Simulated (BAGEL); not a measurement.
# A workflow on C2H5OSi− (SMILES C=C[SiH-]O)

Wanted: the energy (HF/cc-pVDZ), then the energy (HF/cc-pVTZ), then the energy (HF/cc-pVQZ) of C2H5OSi−. 

The calculation is run with BAGEL 1.2.2.

2 further runs of the same task are left out: 2 set aside as unsound or not needed.

## 1. Starting point

The species is C2H5OSi− (9 atoms), meant as a singlet with charge -1. As SMILES, `C=C[SiH-]O`. Geometry: relaxed at GFN2-xTB. This is one conformer, not always the lowest.

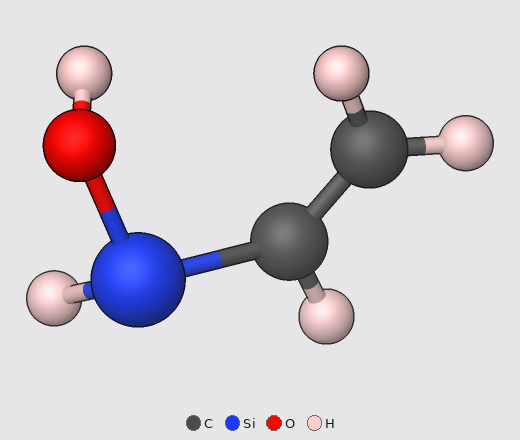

The structure, seen from a chosen angle (carbon dark grey, silicon blue, oxygen red, hydrogen pink).

## 2. The energy at HF/cc-pVDZ (density fitting with tzvpp-jkfit, property dipole) (run 1)

Input file input.json:

```json
{ "bagel": [

{
  "title": "molecule",
  "basis": "cc-pvdz.json",
  "df_basis": "tzvpp-jkfit",
  "angstrom": true,
  "geometry": [
    { "atom": "C", "xyz": [       0.022910,       1.168790,      -0.880090 ] },
    { "atom": "C", "xyz": [       0.395880,      -0.110620,      -0.748910 ] },
    { "atom": "Si", "xyz": [       0.669840,      -1.043500,       0.840700 ] },
    { "atom": "O", "xyz": [      -0.338060,      -0.370380,       2.026990 ] },
    { "atom": "H", "xyz": [       0.092060,       1.738930,      -1.808400 ] },
    { "atom": "H", "xyz": [      -0.385930,       1.721320,      -0.041570 ] },
    { "atom": "H", "xyz": [       0.835080,      -0.579100,      -1.636160 ] },
    { "atom": "H", "xyz": [      -0.058570,      -2.340930,       0.511810 ] },
    { "atom": "H", "xyz": [      -1.233200,      -0.184510,       1.735630 ] }
  ]
},

{ "title": "hf", "charge": -1, "multipole": 2 },

{ "title": "print", "file": "orbitals.molden", "orbitals": true }

]}
```

The basis set cc-pVDZ is read from a file made from the Basis Set Exchange's data (not shown).

Started as:

```console
$ BAGEL_NUM_THREADS=1 BAGEL input.json > input.out
```

The log of the run:

```text
* using 1 threads per process

  ===============================================================
  ===============================================================

  *** Geometry ***

  { "atom" : "C", "xyz" : [      0.043294,      2.208693,     -1.663129 ] },
  { "atom" : "C", "xyz" : [      0.748105,     -0.209042,     -1.415235 ] },
  { "atom" : "Si", "xyz" : [      1.265814,     -1.971929,      1.588693 ] },
  { "atom" : "O", "xyz" : [     -0.638841,     -0.699917,      3.830456 ] },
  { "atom" : "H", "xyz" : [      0.173968,      3.286101,     -3.417381 ] },
  { "atom" : "H", "xyz" : [     -0.729302,      3.252823,     -0.078556 ] },
  { "atom" : "H", "xyz" : [      1.578072,     -1.094340,     -3.091894 ] },
  { "atom" : "H", "xyz" : [     -0.110681,     -4.423717,      0.967181 ] },
  { "atom" : "H", "xyz" : [     -2.330410,     -0.348673,      3.279865 ] },

  Number of auxiliary basis functions:      445

  Since a DF basis is specified, we compute 2- and 3-index integrals:
    o Being stored without compression. Storage requirement is 0.026 GB

  Number of basis functions:       85
  Number of electrons      :       39

    * METHOD: MOLECULE                             0.21

  *** RHF ***

  === Nuclear Repulsion ===
   149.0479455662

      * DIIS with orbital gradients will be used.

  === RHF iteration (cc-pvdz.json) ===
      0       -442.10912182          0.01964177           0.06
      1       -442.32106856          0.01188648           0.05
      2       -442.41018652          0.00179472           0.05
      3       -442.41313794          0.00067130           0.05
      4       -442.41352582          0.00018138           0.05
      5       -442.41357137          0.00006744           0.05
      6       -442.41357950          0.00003040           0.05
      7       -442.41358100          0.00000969           0.05
      8       -442.41358114          0.00000386           0.05
      9       -442.41358117          0.00000137           0.05
     10       -442.41358117          0.00000057           0.05
     11       -442.41358117          0.00000023           0.05
     12       -442.41358117          0.00000008           0.05
     13       -442.41358117          0.00000003           0.05
     14       -442.41358117          0.00000001           0.05
     15       -442.41358117          0.00000001           0.05
    * SCF iteration converged.

    * Permanent dipole moment:
           (    1.094870,    -0.968124,     0.809794) a.u.

    * Permanent second moment (around the center of charge):
          Qxx   -30.021385
          Qxy     0.970386
          Qyy   -32.554048
          Qxz    -2.297779
          Qyz     2.623141
          Qzz   -32.619447

    * METHOD: HF                                   0.99

    * METHOD: PRINT                                0.02

  ===============================================================
```

It took 1.4 s on 1 thread of Arm Neoverse V1, shared host; peak memory 0.11 GiB.

## 3. A single-point energy at HF/cc-pVTZ (density fitting with tzvpp-jkfit, property dipole) (run 2)

Input file input.json:

```json
{ "bagel" : [

{
  "title" : "molecule",
  "basis" : "cc-pvtz.json",
  "df_basis" : "tzvpp-jkfit",
  "angstrom" : true,
  "geometry" : [
    { "atom" : "C", "xyz" : [    0.022910,    1.168790,   -0.880090 ] },
    { "atom" : "C", "xyz" : [    0.395880,   -0.110620,   -0.748910 ] },
    { "atom" : "Si", "xyz" : [    0.669840,   -1.043500,    0.840700 ] },
    { "atom" : "O", "xyz" : [   -0.338060,   -0.370380,    2.026990 ] },
    { "atom" : "H", "xyz" : [    0.092060,    1.738930,   -1.808400 ] },
    { "atom" : "H", "xyz" : [   -0.385930,    1.721320,   -0.041570 ] },
    { "atom" : "H", "xyz" : [    0.835080,   -0.579100,   -1.636160 ] },
    { "atom" : "H", "xyz" : [   -0.058570,   -2.340930,    0.511810 ] },
    { "atom" : "H", "xyz" : [   -1.233200,   -0.184510,    1.735630 ] }
  ]
},
{ "title" : "hf", "charge" : -1, "multipole" : 2 },
{ "title" : "print", "file" : "orbitals.molden", "orbitals" : true }

]}
```

The basis set cc-pVTZ is read from a file made from the Basis Set Exchange's data (not shown).

Started as:

```console
$ BAGEL_NUM_THREADS=1 BAGEL input.json > input.out
```

The log of the run:

```text
* using 1 threads per process

  ===============================================================
  ===============================================================

  *** Geometry ***

  { "atom" : "C", "xyz" : [      0.043294,      2.208693,     -1.663129 ] },
  { "atom" : "C", "xyz" : [      0.748105,     -0.209042,     -1.415235 ] },
  { "atom" : "Si", "xyz" : [      1.265814,     -1.971929,      1.588693 ] },
  { "atom" : "O", "xyz" : [     -0.638841,     -0.699917,      3.830456 ] },
  { "atom" : "H", "xyz" : [      0.173968,      3.286101,     -3.417381 ] },
  { "atom" : "H", "xyz" : [     -0.729302,      3.252823,     -0.078556 ] },
  { "atom" : "H", "xyz" : [      1.578072,     -1.094340,     -3.091894 ] },
  { "atom" : "H", "xyz" : [     -0.110681,     -4.423717,      0.967181 ] },
  { "atom" : "H", "xyz" : [     -2.330410,     -0.348673,      3.279865 ] },

  Number of auxiliary basis functions:      445

  Since a DF basis is specified, we compute 2- and 3-index integrals:
    o Being stored without compression. Storage requirement is 0.134 GB

  Number of basis functions:      194
  Number of electrons      :       39

    * METHOD: MOLECULE                             0.43

  *** RHF ***

  === Nuclear Repulsion ===
   149.0479455662

      * DIIS with orbital gradients will be used.

  === RHF iteration (cc-pvtz.json) ===
      0       -442.12141644          0.01673016           0.17
      1       -442.35101752          0.01098263           0.17
      2       -442.48269593          0.00152366           0.17
      3       -442.48749618          0.00060122           0.16
      4       -442.48819057          0.00020676           0.15
      5       -442.48833911          0.00007719           0.15
      6       -442.48836644          0.00002340           0.15
      7       -442.48836849          0.00000977           0.16
      8       -442.48836874          0.00000459           0.16
      9       -442.48836880          0.00000144           0.16
     10       -442.48836880          0.00000052           0.16
     11       -442.48836880          0.00000020           0.16
     12       -442.48836880          0.00000009           0.17
     13       -442.48836880          0.00000003           0.16
     14       -442.48836880          0.00000001           0.16
     15       -442.48836880          0.00000001           0.17
    * SCF iteration converged.

    * Permanent dipole moment:
           (    1.140666,    -0.991513,     0.799235) a.u.

    * Permanent second moment (around the center of charge):
          Qxx   -30.886532
          Qxy     1.053997
          Qyy   -32.934906
          Qxz    -2.538618
          Qyz     2.646856
          Qzz   -32.946439

    * METHOD: HF                                   2.96

    * METHOD: PRINT                                0.09

  ===============================================================
```

It took 3.9 s on 1 thread of Arm Neoverse V1, shared host; peak memory 0.27 GiB.

## 4. The energy at HF/cc-pVQZ (density fitting with qzvpp-jkfit, property dipole) (run 3)

Input file input.json:

```json
{ "bagel": [

{
  "title": "molecule",
  "basis": "cc-pvqz.json",
  "df_basis": "qzvpp-jkfit",
  "angstrom": true,
  "geometry": [
    { "atom": "C", "xyz": [       0.022910,       1.168790,      -0.880090 ] },
    { "atom": "C", "xyz": [       0.395880,      -0.110620,      -0.748910 ] },
    { "atom": "Si", "xyz": [       0.669840,      -1.043500,       0.840700 ] },
    { "atom": "O", "xyz": [      -0.338060,      -0.370380,       2.026990 ] },
    { "atom": "H", "xyz": [       0.092060,       1.738930,      -1.808400 ] },
    { "atom": "H", "xyz": [      -0.385930,       1.721320,      -0.041570 ] },
    { "atom": "H", "xyz": [       0.835080,      -0.579100,      -1.636160 ] },
    { "atom": "H", "xyz": [      -0.058570,      -2.340930,       0.511810 ] },
    { "atom": "H", "xyz": [      -1.233200,      -0.184510,       1.735630 ] }
  ]
},

{
  "title": "hf",
  "charge": -1,
  "multipole": 2
},

{
  "title": "print",
  "file": "orbitals.molden",
  "orbitals": true
}

]}
```

The basis set cc-pVQZ is read from a file made from the Basis Set Exchange's data (not shown).

Started as:

```console
$ BAGEL_NUM_THREADS=1 BAGEL input.json > input.out
```

The log of the run:

```text
* using 1 threads per process

  ===============================================================
  ===============================================================

  *** Geometry ***

  { "atom" : "C", "xyz" : [      0.043294,      2.208693,     -1.663129 ] },
  { "atom" : "C", "xyz" : [      0.748105,     -0.209042,     -1.415235 ] },
  { "atom" : "Si", "xyz" : [      1.265814,     -1.971929,      1.588693 ] },
  { "atom" : "O", "xyz" : [     -0.638841,     -0.699917,      3.830456 ] },
  { "atom" : "H", "xyz" : [      0.173968,      3.286101,     -3.417381 ] },
  { "atom" : "H", "xyz" : [     -0.729302,      3.252823,     -0.078556 ] },
  { "atom" : "H", "xyz" : [      1.578072,     -1.094340,     -3.091894 ] },
  { "atom" : "H", "xyz" : [     -0.110681,     -4.423717,      0.967181 ] },
  { "atom" : "H", "xyz" : [     -2.330410,     -0.348673,      3.279865 ] },

  Number of auxiliary basis functions:      445

  Since a DF basis is specified, we compute 2- and 3-index integrals:
    o Being stored without compression. Storage requirement is 0.498 GB

  Number of basis functions:      374
  Number of electrons      :       39

    * METHOD: MOLECULE                             1.12

  *** RHF ***

  === Nuclear Repulsion ===
   149.0479455662

      * DIIS with orbital gradients will be used.

  === RHF iteration (cc-pvqz.json) ===
      0       -442.00892532          0.01535191           0.47
      1       -442.29932506          0.01068953           0.50
      2       -442.50080721          0.00127399           0.53
      3       -442.50776017          0.00046842           0.53
      4       -442.50865420          0.00020936           0.52
      5       -442.50891283          0.00007562           0.54
      6       -442.50896257          0.00002380           0.53
      7       -442.50896649          0.00000830           0.52
      8       -442.50896687          0.00000348           0.51
      9       -442.50896693          0.00000149           0.51
     10       -442.50896694          0.00000041           0.52
     11       -442.50896694          0.00000015           0.52
     12       -442.50896694          0.00000008           0.52
     13       -442.50896694          0.00000003           0.51
     14       -442.50896694          0.00000002           0.50
     15       -442.50896694          0.00000001           0.50
    * SCF iteration converged.

    * Permanent dipole moment:
           (    1.268420,    -1.024350,     0.861183) a.u.

    * Permanent second moment (around the center of charge):
          Qxx   -32.092626
          Qxy     1.287612
          Qyy   -33.220158
          Qxz    -2.862015
          Qyz     2.643171
          Qzz   -33.479321

    * METHOD: HF                                   9.19

    * METHOD: PRINT                                0.33

  ===============================================================
```

It took 11 s on 1 thread of Arm Neoverse V1, shared host; peak memory 0.7 GiB.

## 5. Results

| quantity | value |
| --- | --- |
| run 1, HF/cc-pVDZ: total energy | -442.41358 Eh |
| run 1, HF/cc-pVDZ: HOMO energy | -1.05 eV |
| run 1, HF/cc-pVDZ: LUMO energy | 9.02 eV |
| run 1, HF/cc-pVDZ: HOMO–LUMO gap (to an unbound level, set by the basis) | 10.07 eV |
| run 2, HF/cc-pVTZ: total energy | -442.48837 Eh |
| run 2, HF/cc-pVTZ: HOMO energy | -1.20 eV |
| run 2, HF/cc-pVTZ: LUMO energy | 8.04 eV |
| run 2, HF/cc-pVTZ: HOMO–LUMO gap (to an unbound level, set by the basis) | 9.24 eV |
| run 3, HF/cc-pVQZ: total energy | -442.50897 Eh |
| run 3, HF/cc-pVQZ: HOMO energy | -1.34 eV |
| run 3, HF/cc-pVQZ: LUMO energy | 7.06 eV |
| run 3, HF/cc-pVQZ: HOMO–LUMO gap (to an unbound level, set by the basis) | 8.40 eV |
